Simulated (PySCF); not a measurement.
# BSiNH5Cl (SMILES BN[SiH2]Cl) at HF/6-31G (max memory mb 1860)

Aim: the vertical ionisation energy of BSiNH5Cl at HF/6-31G (max memory mb 1860), from 2 runs. The job is set up through a Python script.

The calculation is run with PySCF 2.14.0.

### 1 The structure to begin with

BSiNH5Cl has 9 atoms, charge 0, and is taken as a singlet. As SMILES, `BN[SiH2]Cl`. Geometry: relaxed at PBE0-D4/def2-TZVP. This is one conformer, not always the lowest.

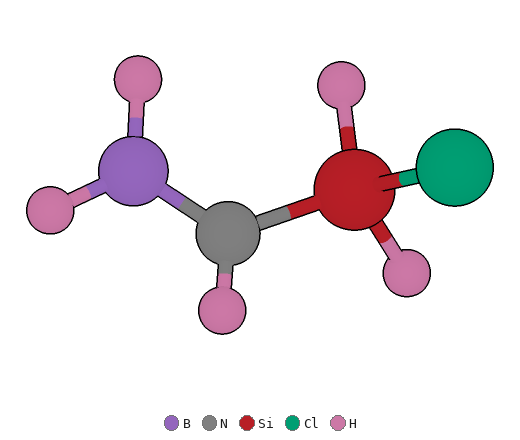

Viewed from a chosen angle; boron purple, nitrogen grey, silicon red, chlorine teal, hydrogen pink.

### 2 The energy at HF/6-31G (max memory mb 1860)

Input file calc.py:

```python
from pyscf import gto

molecule = gto.Mole()
molecule.atom = '''
B       -0.106000       1.571500       0.033600
N       -0.041100       0.289600       0.599200
Si      -0.027500      -1.200400      -0.279200
Cl       1.841100      -2.056000      -0.253400
H       -0.168500       1.672300      -1.157500
H       -0.103900       2.533000       0.745600
H        0.022500       0.231000       1.606700
H       -0.934100      -2.175700       0.366100
H       -0.393800      -0.911700      -1.678200
'''
molecule.max_memory = 1860
molecule.basis = '6-31g'
molecule.charge = 0
molecule.verbose = 4
molecule.build()

mf = molecule.RHF()
mf.conv_tol = 1e-10
mf.kernel()
if not mf.converged:
    mf = mf.newton().run(mf.mo_coeff, mf.mo_occ)

e_final = mf.e_tot
print('E(%s) = %.9f' % ('HF', e_final))
```

Command:

```bash
$ OMP_NUM_THREADS=1 python calc.py
```

Log:

```text
PySCF version 2.14.0

[INPUT] num. atoms = 9
[INPUT] num. electrons = 48
[INPUT] charge = 0
[INPUT] spin (= nelec alpha-beta = 2S) = 0
[INPUT] symmetry False subgroup None
[INPUT] Mole.unit = angstrom
[INPUT] Symbol           X                Y                Z      unit          X                Y                Z       unit  Magmom
[INPUT]  1 B     -0.106000000000   1.571500000000   0.033600000000 AA   -0.200310969204   2.969704604754   0.063494797785 Bohr   0.0
[INPUT]  2 N     -0.041100000000   0.289600000000   0.599200000000 AA   -0.077667743720   0.547264685674   1.132323893839 Bohr   0.0
[INPUT]  3 Si    -0.027500000000  -1.200400000000  -0.279200000000 AA   -0.051967468426  -2.268427239928  -0.527611533979 Bohr   0.0
[INPUT]  4 Cl     1.841100000000  -2.056000000000  -0.253400000000 AA    3.479174767937  -3.885276912106  -0.478856599965 Bohr   0.0
[INPUT]  5 H     -0.168500000000   1.672300000000  -1.157500000000 AA   -0.318418851989   3.160188998110  -2.187357989184 Bohr   0.0
[INPUT]  6 H     -0.103900000000   2.533000000000   0.745600000000 AA   -0.196342544342   4.786676273523   1.408979798476 Bohr   0.0
[INPUT]  7 H      0.022500000000   0.231000000000   1.606700000000 AA    0.042518837803   0.436526734775   3.036222964339 Bohr   0.0
[INPUT]  8 H     -0.934100000000  -2.175700000000   0.366100000000 AA   -1.765193172956  -4.111477129216   0.691828734203 Bohr   0.0
[INPUT]  9 H     -0.393800000000  -0.911700000000  -1.678200000000 AA   -0.744174147854  -1.722863307766  -3.171338382245 Bohr   0.0

nuclear repulsion = 197.843952672247
number of shells = 34
number of NR pGTOs = 156
number of NR cGTOs = 54
basis = 6-31g
ecp = {}

******** <class 'pyscf.scf.hf.RHF'> ********
method = RHF
initial guess = minao
damping factor = 0
level_shift factor = 0
DIIS = <class 'pyscf.scf.diis.CDIIS'>
diis_start_cycle = 1
diis_space = 8
diis_damp = 0
SCF conv_tol = 1e-10
SCF conv_tol_grad = None
SCF max_cycles = 50
direct_scf = True
direct_scf_tol = 1e-13
Set gradient conv threshold to 1e-05
Initial guess from minao.
init E= -830.787482760026
  HOMO = -0.332861237769122  LUMO = 0.055968838455853  gap/eV = 10.58061
cycle= 1 E= -830.387759121619  delta_E=  0.4  |g|= 0.322  |ddm|= 2.53
  HOMO = -0.435022493208023  LUMO = 0.107137200118867  gap/eV = 14.75292
cycle= 2 E= -830.431523286072  delta_E= -0.0438  |g|= 0.0853  |ddm|= 0.712
  HOMO = -0.45006500300564  LUMO = 0.123621694874385  gap/eV = 15.61081
cycle= 3 E= -830.434271053863  delta_E= -0.00275  |g|= 0.0273  |ddm|= 0.157
  HOMO = -0.443293852433645  LUMO = 0.126857425402108  gap/eV = 15.51461
cycle= 4 E= -830.434557877845  delta_E= -0.000287  |g|= 0.0061  |ddm|= 0.0519
  HOMO = -0.445044026014844  LUMO = 0.125898947579409  gap/eV = 15.53615
cycle= 5 E= -830.434570770602  delta_E= -1.29e-05  |g|= 0.00217  |ddm|= 0.00944
  HOMO = -0.445117590578452  LUMO = 0.125838940303263  gap/eV = 15.53652
cycle= 6 E= -830.43457250278  delta_E= -1.73e-06  |g|= 0.00045  |ddm|= 0.00372
  HOMO = -0.445064963015545  LUMO = 0.125901904319568  gap/eV = 15.53680
cycle= 7 E= -830.43457267951  delta_E= -1.77e-07  |g|= 0.000136  |ddm|= 0.00141
  HOMO = -0.445065568340592  LUMO = 0.125913695834984  gap/eV = 15.53714
cycle= 8 E= -830.434572695176  delta_E= -1.57e-08  |g|= 2.83e-05  |ddm|= 0.000394
  HOMO = -0.445066901676193  LUMO = 0.125912714142183  gap/eV = 15.53715
cycle= 9 E= -830.434572695797  delta_E= -6.2e-10  |g|= 6.44e-06  |ddm|= 6.35e-05
  HOMO = -0.445067014320939  LUMO = 0.125913439267296  gap/eV = 15.53717
cycle= 10 E= -830.434572695833  delta_E= -3.66e-11  |g|= 1.71e-06  |ddm|= 1.53e-05
  HOMO = -0.445067174612411  LUMO = 0.125913196110581  gap/eV = 15.53717
Extra cycle  E= -830.434572695832  delta_E= 6.82e-13  |g|= 7.06e-07  |ddm|= 3.44e-06
converged SCF energy = -830.434572695832
E(HF) = -830.434572696
```

Wall time 1.3 s (1 thread of Arm Neoverse V1, shared host); peak memory 0.12 GiB.

### 3 The doublet cation, same level

Input file job.py:

```python
from pyscf import gto, scf

molecule = gto.M(
    atom='''
B     -0.106000     1.571500     0.033600
N     -0.041100     0.289600     0.599200
Si    -0.027500    -1.200400    -0.279200
Cl     1.841100    -2.056000    -0.253400
H     -0.168500     1.672300    -1.157500
H     -0.103900     2.533000     0.745600
H      0.022500     0.231000     1.606700
H     -0.934100    -2.175700     0.366100
H     -0.393800    -0.911700    -1.678200
''',
    charge=1,
    max_memory=1860,
    basis='6-31g',
    spin=1,
    verbose=3,
)

calc0 = scf.UHF(molecule)
calc0.conv_tol = 1e-10
calc0.kernel()
if not calc0.converged:
    calc0 = calc0.newton().run(calc0.mo_coeff, calc0.mo_occ)

etot = calc0.e_tot
print('Final energy', etot)
```

Command:

```bash
$ OMP_NUM_THREADS=1 python job.py
```

Log:

```text
SCF not converged.
SCF energy = -829.998307347301 after 50 cycles  <S^2> = 0.77297333  2S+1 = 2.0228429
converged SCF energy = -829.998307347303  <S^2> = 0.77297314  2S+1 = 2.0228427
Final energy -829.9983073473029
```

Run time: 2.1 s. Hardware: 1 thread of Arm Neoverse V1, shared host; peak memory 0.12 GiB.

### 4 What came out

At HF/6-31G (max memory mb 1860):

| quantity | value |
| --- | --- |
| singlet BSiNH5Cl: total energy | -830.43457 Eh |
| singlet BSiNH5Cl: dipole moment | 2.55 D |
| singlet BSiNH5Cl: HOMO energy | -12.11 eV |
| singlet BSiNH5Cl: LUMO energy | 3.43 eV |
| singlet BSiNH5Cl: HOMO–LUMO gap | 15.54 eV |
| doublet cation: total energy | -829.99831 Eh |
| doublet cation: HOMO energy (highest over α and β) | -15.57 eV |
| doublet cation: LUMO energy (lowest over α and β) | -11.30 eV |
| doublet cation: ⟨S²⟩ | 0.773 |
| vertical ionisation energy (to the doublet cation) | 11.871 eV |

**Reading.** The vertical ionisation energy comes to 11.87 eV (1145 kJ/mol). The negative HOMO energy of the first species, 12.11 eV, lies 0.24 eV above that difference. Mulliken charges (singlet BSiNH5Cl) run from -1.17 on N2 to +1.20 on Si3.
